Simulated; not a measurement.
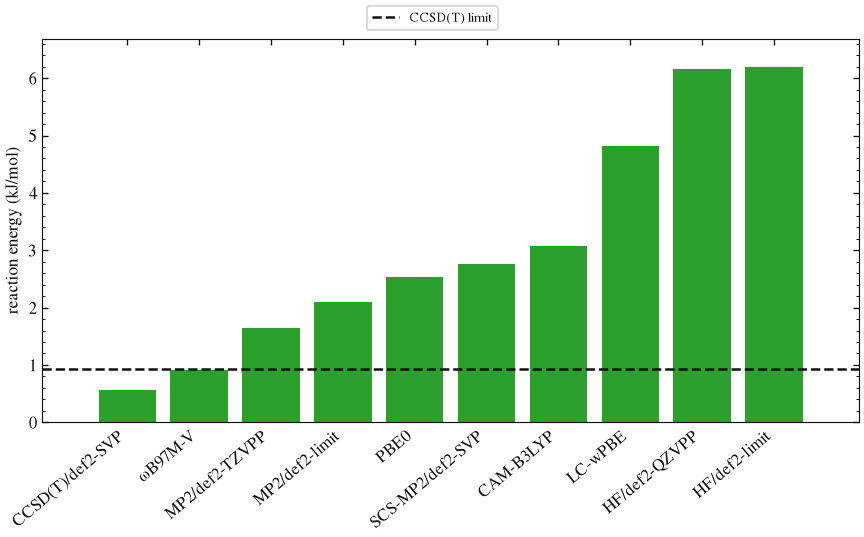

Electronic reaction energy of CH₇NOSi (CN[SiH2]O) + AlSiH₅SO ([AlH2][O][SiH2]S) → Si₂H₆SO₂ (O[SiH2]O[SiH2]S) + CH₆AlN (C[NH][AlH2]) (SMILES in brackets) at several levels (functionals in def2-TZVPP unless a basis is named), isolated molecules at PBE0-D4 triple-zeta geometries, minima by their frequencies, no zero-point or thermal terms. The line is frozen-core CCSD(T) at the basis limit (MP2 extrapolated from triple and quadruple zeta, plus CCSD(T) less MP2 in a smaller set). No dispersion term is added to PBE0, CAM-B3LYP and LC-wPBE. The distance of CCSD(T)/def2-SVP, MP2/def2-TZVPP and SCS-MP2/def2-SVP to the limit includes basis error.

**What range do the values span, the line included?**

From 0.6 kJ/mol (CCSD(T)/def2-SVP) to 6.2 kJ/mol (HF/def2-limit).

**Give the values.**

```tsv
level	kJ/mol	less CCSD(T) limit
CCSD(T)/def2-SVP	0.6	−0.4
ωB97M-V	0.9	0.0
MP2/def2-TZVPP	1.7	0.7
MP2/def2-limit	2.1	1.2
PBE0	2.5	1.6
SCS-MP2/def2-SVP	2.8	1.8
CAM-B3LYP	3.1	2.1
LC-wPBE	4.8	3.9
HF/def2-QZVPP	6.2	5.2
HF/def2-limit	6.2	5.3
CCSD(T) limit	0.9	0.0
```

Caveats: one conformer of each flexible molecule.
